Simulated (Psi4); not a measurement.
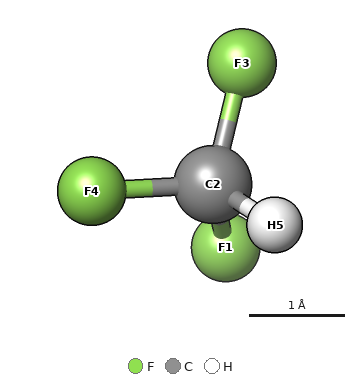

Figure 1. The structure as given in the input (ball-and-stick view, seen at a tilt; atoms are numbered from 1 in the order of the input).

**Run report: CHF3, single-point calculation**

- system: CHF3
- method: CASSCF/cc-pVDZ, RHF (Psi4 1.11)

The geometry comes from this level: PBE0-D4/def2-TZVP.

**Input file (run.py)**
```python
import psi4

psi4.set_memory('1600 MB')
psi4.set_num_threads(1)
psi4.set_output_file('output.dat', False)

geom = psi4.geometry("""
0 1
F     -1.26356537    -0.62304270     2.03937354
C      0.03684966     0.10650496     0.01288793
F      1.97920466    -1.46221338    -0.29757517
F     -1.45994571    -0.06631049    -2.00201365
H      0.70745677     2.04508051     0.24730846
units au
symmetry c1
""")

options = {'basis': 'cc-pVDZ', 'reference': 'rhf', 'puream': True, 'scf_type': 'df', 'restricted_docc': [16], 'active': [2], 'mcscf_type': 'df', 'mcscf_maxiter': 80, 'mcscf_r_convergence': 0.0001, 'mcscf_e_convergence': 1e-06, 'nat_orbs': True}
psi4.set_options(options)

result = psi4.energy('casscf')
print(f'total energy {result:.8f} hartree = {result * 27.211386:.5f} eV')
```

Run on 1 thread of AMD EPYC (Zen 5), 24 GiB of memory available, shared host.

Run as:
```bash
python run.py
```

**The program's output**
```
Psi4 1.11 release

   => Loading Basis Set <=

    Name: CC-PVDZ
    Role: ORBITAL
    Keyword: BASIS

         ---------------------------------------------------------
                                   SCF
                              RHF Reference
                        1 Threads,   1525 MiB Core
         ---------------------------------------------------------

  ==> Geometry <==

    Molecular point group: c1
    Full point group: C1

    Geometry (in Bohr), charge = 0, multiplicity = 1:

       Center              X                  Y                   Z               Mass
    ------------   -----------------  -----------------  -----------------  -----------------
         F           -1.078067055953    -0.086820427143     2.104224671283    18.998403162730
         C            0.222347974047     0.642727232857     0.077739061283    12.000000000000
         F            2.164702974047    -0.925991107143    -0.232724038717    18.998403162730
         F           -1.274447395953     0.469911782857    -1.937162518717    18.998403162730
         H            0.892955084047     2.581302782857     0.312159591283     1.007825032230

  Running in c1 symmetry.

  Rotational constants: A =      0.34634  B =      0.34634  C =      0.18995 [cm^-1]
  Rotational constants: A =  10383.15908  B =  10382.94427  C =   5694.66968 [MHz]
  Nuclear repulsion =  133.952934405460724

  Charge       = 0
  Multiplicity = 1
  Electrons    = 34
  Nalpha       = 17
  Nbeta        = 17

  ==> Algorithm <==

  SCF Algorithm Type is DF.
  DIIS enabled.
  MOM disabled.
  Fractional occupation disabled.
  Guess Type is SAD.
  Energy threshold   = 1.00e-08
  Density threshold  = 1.00e-08
  Integral threshold = 1.00e-12

  ==> Primary Basis <==

  Basis Set: CC-PVDZ
    Blend: CC-PVDZ
    Number of shells: 27
    Number of basis functions: 61
    Number of Cartesian functions: 65
    Spherical Harmonics?: true
    Max angular momentum: 2

   => Loading Basis Set <=

    Name: (CC-PVDZ AUX)
    Role: JKFIT
    Keyword: DF_BASIS_SCF

  ==> Integral Setup <==

  DFHelper Memory: AOs need 0.010 GiB; user supplied 1.118 GiB.
  SCF_SUBTYPE=INCORE selected. In-core MEM_DF algorithm will be used.
  Using in-core AOs.

  ==> MemDFJK: Density-Fitted J/K Matrices <==

    J tasked:                   Yes
    K tasked:                   Yes
    wK tasked:                   No
    Memory [MiB]:              1144
    Algorithm:                 Core
    Schwarz Cutoff:           1E-12
    Mask sparsity (%):       0.0000
    Fitting Condition:        1E-10

   => Auxiliary Basis Set <=

  Basis Set: (CC-PVDZ AUX)
    Blend: CC-PVDZ-JKFIT
    Number of shells: 105
    Number of basis functions: 303
    Number of Cartesian functions: 349
    Spherical Harmonics?: true
    Max angular momentum: 3

  Minimum eigenvalue in the overlap matrix is 1.7943825802E-02.
  Reciprocal condition number of the overlap matrix is 4.6736762625E-03.
    Using symmetric orthogonalization.

  ==> Pre-Iterations <==

  SCF Guess: Superposition of Atomic Densities via on-the-fly atomic UHF (no occupation information).

   -------------------------
    Irrep   Nso     Nmo
   -------------------------
     A         61      61
   -------------------------
    Total      61      61
   -------------------------

  ==> Iterations <==

                           Total Energy        Delta E     RMS |[F,P]|

   @DF-RHF iter SAD:  -336.22324399303983   -3.36223e+02   0.00000e+00
   @DF-RHF iter   1:  -336.70341061295017   -4.80167e-01   7.66725e-03 ADIIS/DIIS
   @DF-RHF iter   2:  -336.76593522750557   -6.25246e-02   4.39375e-03 ADIIS/DIIS
   @DF-RHF iter   3:  -336.78856650416139   -2.26313e-02   5.21764e-04 ADIIS/DIIS
   @DF-RHF iter   4:  -336.78920046451799   -6.33960e-04   1.37966e-04 ADIIS/DIIS
   @DF-RHF iter   5:  -336.78925240826550   -5.19437e-05   3.12921e-05 DIIS
   @DF-RHF iter   6:  -336.78925642219190   -4.01393e-06   4.09124e-06 DIIS
   @DF-RHF iter   7:  -336.78925649079849   -6.86066e-08   6.64460e-07 DIIS
   @DF-RHF iter   8:  -336.78925649267336   -1.87487e-09   1.14680e-07 DIIS
   @DF-RHF iter   9:  -336.78925649272463   -5.12728e-11   2.17802e-08 DIIS
   @DF-RHF iter  10:  -336.78925649272645   -1.81899e-12   4.22286e-09 DIIS
  Energy and wave function converged.

  ==> Post-Iterations <==

    Orbital Energies [Eh]
    ---------------------

    Doubly Occupied:

       1A    -26.343577     2A    -26.343574     3A    -26.343549
       4A    -11.509337     5A     -1.738282     6A     -1.641360
       7A     -1.641357     8A     -0.988556     9A     -0.845746
      10A     -0.824052    11A     -0.824051    12A     -0.707366
      13A     -0.707365    14A     -0.662346    15A     -0.662344
      16A     -0.645563    17A     -0.590973

    Virtual:

      18A      0.192895    19A      0.338356    20A      0.338357
      21A      0.429888    22A      0.646918    23A      0.654785
      24A      0.654789    25A      0.769060    26A      0.913777
      27A      1.232160    28A      1.232163    29A      1.318190
      30A      1.318194    31A      1.408316    32A      1.485851
      33A      1.485852    34A      1.627421    35A      1.630844
      36A      1.632163    37A      1.632167    38A      1.950901
      39A      1.950914    40A      1.956221    41A      2.067335
      42A      2.067349    43A      2.524789    44A      2.524805
      45A      2.600905    46A      2.920180    47A      3.900261
      48A      3.928916    49A      3.928918    50A      3.935094
      51A      3.941100    52A      3.941103    53A      3.950314
      54A      4.081311    55A      4.081313    56A      4.286987
      57A      4.450499    58A      4.450504    59A      4.464592
      60A      4.533678    61A      4.533681

    Final Occupation by Irrep:
              A
    DOCC [    17 ]
    NA   [    17 ]
    NB   [    17 ]

  @DF-RHF Final Energy:  -336.78925649272645

   => Energetics <=

    Nuclear Repulsion Energy =            133.9529344054607236
    One-Electron Energy =                -735.4455858072773253
    Two-Electron Energy =                 264.7033949090901501
    Total Energy =                       -336.7892564927264516

Computation Completed

Properties will be evaluated at   0.000000,   0.000000,   0.000000 [a0]

Properties computed using the SCF density matrix

 Multipole Moments:

 ------------------------------------------------------------------------------------
     Multipole            Electronic (a.u.)      Nuclear  (a.u.)        Total (a.u.)
 ------------------------------------------------------------------------------------

 L = 1.  Multiply by 2.5417464519 to convert [e a0] to [Debye]
 Dipole X            :         -0.3011003            0.5367396            0.2356393
 Dipole Y            :         -0.8704314            1.5515684            0.6811370
 Dipole Z            :         -0.1052376            0.1876370            0.0823994
 Magnitude           :                                                    0.7254400

 ------------------------------------------------------------------------------------

	total time  =          1 seconds =       0.02 minutes
  Constructing Basis Sets for MCSCF...

   => Loading Basis Set <=

    Name: (CC-PVDZ AUX)
    Role: JKFIT
    Keyword: DF_BASIS_SCF

         ---------------------------------------------------------
                Multi-Configurational Self-Consistent Field
                            (a 'D E T C I' module)

         ---------------------------------------------------------

   ==> Parameters <==

    EX LEVEL       =        2      H0 BLOCKSIZE  =     1000
    VAL EX LEVEL   =        0      H0 GUESS SIZE =     1000
    H0COUPLINGSIZE =        0      H0 COUPLING   =       NO
    MAXITER        =       12      NUM PRINT     =       20
    NUM ROOTS      =        1      ICORE         =        1
    PRINT LVL      =        1      FCI           =      YES
    R CONV         = 1.00e-07      MIXED         =      YES
    E CONV         = 1.00e-06      MIXED4        =      YES
    R4S            =       NO      REPL OTF      =       NO
    DIAG METHOD    =      SEM      FOLLOW ROOT   =        0
    PRECONDITIONER = DAVIDSON      UPDATE        = DAVIDSON
    S              =   0.0000      Ms0           =      YES
    GUESS VECTOR   =  H0BLOCK      OPENTYPE      =     NONE
    COLLAPSE SIZE  =        1      HD AVG        = EVANGELISTI
    MAX NUM VECS   =       13      REF SYM       =     AUTO
    IOPEN        =       NO

    EX ALLOW       =  1  1
    STATE AVERAGE  =  0(1.00)

   ==> CI Orbital and Space information <==

   ------------------------------------
               Space    Total     A
   ------------------------------------
                 Nso       61    61
                 Nmo       61    61
               Ndocc       17    17
               Nsocc        0     0
   ------------------------------------
               MCSCF Spaces
   ------------------------------------
         Frozen DOCC        0     0
     Restricted DOCC       16    16
              Active        2     2
     Restricted UOCC       43    43
         Frozen UOCC        0     0
   ------------------------------------

   ==> Setting up CI strings <==

    There are 2 alpha and 2 beta strings
    The CI space requires 4 (4.00E+00) determinants and 1 blocks

   ==> Setting up DF-MCSCF integrals <==

  DFHelper Memory: AOs need 0.010 GiB; user supplied 1.192 GiB.
  SCF_SUBTYPE=INCORE selected. In-core MEM_DF algorithm will be used.
  Using in-core AOs.

  ==> MemDFJK: Density-Fitted J/K Matrices <==

    J tasked:                   Yes
    K tasked:                   Yes
    wK tasked:                   No
    Memory [MiB]:              1220
    Algorithm:                 Core
    Schwarz Cutoff:           1E-12
    Mask sparsity (%):       0.0000
    Fitting Condition:        1E-10

   => Auxiliary Basis Set <=

  Basis Set: (CC-PVDZ AUX)
    Blend: CC-PVDZ-JKFIT
    Number of shells: 105
    Number of basis functions: 303
    Number of Cartesian functions: 349
    Spherical Harmonics?: true
    Max angular momentum: 3

  DFHelper Memory: AOs need 0.010 GiB; user supplied 1.192 GiB.
  SCF_SUBTYPE=INCORE selected. In-core MEM_DF algorithm will be used.
  Using in-core AOs.

   ==> Starting DF-MCSCF iterations <==

           Iter         Total Energy       Delta E   Orb RMS    CI RMS  NCI NORB
   @DF-MCSCF  1:   -336.789785575030   -5.2908e-04  1.66e-04  1.19e-13    1    1  Initial CI
      Warning! Maxstep = 0.59, scaling to 0.50
   @DF-MCSCF  2:   -336.801278641017   -1.1493e-02  1.61e-03  1.96e-14    3    1  TS
   @DF-MCSCF  3:   -336.805043968998   -3.7653e-03  7.97e-04  2.56e-14    2    1  TS
   @DF-MCSCF  4:   -336.805865631425   -8.2166e-04  3.88e-04  2.25e-14    2    1  TS, DIIS
   @DF-MCSCF  5:   -336.806105981555   -2.4035e-04  2.68e-04  2.61e-14    2    1  TS, DIIS
   @DF-MCSCF  6:   -336.806220962509   -1.1498e-04  1.59e-04  2.78e-14    2    1  TS, DIIS
   @DF-MCSCF  7:   -336.806220925085    3.7424e-08  6.85e-05  3.08e-14    2    1  TS, DIIS

          @DF-MCSCF has converged!

   @DF-MCSCF Final Energy: -336.806220925084745

   Computing CI Natural Orbitals

   ==> Starting CI iterations <==

    H0 Block Eigenvalue = -336.80622093

    Simultaneous Expansion Method (Block Davidson Method)
    Using 1 initial trial vectors

     Iter   Root       Total Energy       Delta E      C RMS

   @CI  0:     0   -336.806220925085   -2.2208E+00   5.0448E-13
    Warning: Norm of correction (root 0) is < 1.0E-13
   @CI  1:     0   -336.806220925085   0.0000E+00   3.7190E-14 c

   ==> Energetics <==

    SCF energy =         -336.789256492726452
    Total MCSCF energy = -336.806220925084745

   ==> MCSCF root 0 information <==

    MCSCF Root 0 energy =  -336.806220925084858

   Active Space Natural occupation numbers:

         A   1.981838         A   0.018162

   The 4 most important determinants:

    *   1   -0.995449  (    0,    0)  17AX
    *   2    0.095293  (    1,    1)  18AX

Properties will be evaluated at   0.000000,   0.000000,   0.000000 [a0]

Properties computed using the CASSCF density matrix

 Multipole Moments:

 ------------------------------------------------------------------------------------
     Multipole            Electronic (a.u.)      Nuclear  (a.u.)        Total (a.u.)
 ------------------------------------------------------------------------------------

 L = 1.  Multiply by 2.5417464519 to convert [e a0] to [Debye]
 Dipole X            :         -0.3021812            0.5367396            0.2345585
 Dipole Y            :         -0.8735558            1.5515684            0.6780126
 Dipole Z            :         -0.1056155            0.1876370            0.0820215
 Magnitude           :                                                    0.7221124

 ------------------------------------------------------------------------------------
```

**Standard output**
```
total energy -336.80622093 hartree = -9164.96408 eV
```

**Key numbers**

- outcome: converged
- total energy: −336.806221 hartree
- SCF energy: −336.789256 hartree
- CASSCF energy: −336.806221 hartree
- correlation energy: −0.016964 hartree
- basis functions: 61
- wall time: 1.6 s
- peak memory: 0.22 GiB

Further notes kept with the run: active space taken by orbital order; may be a local solution.
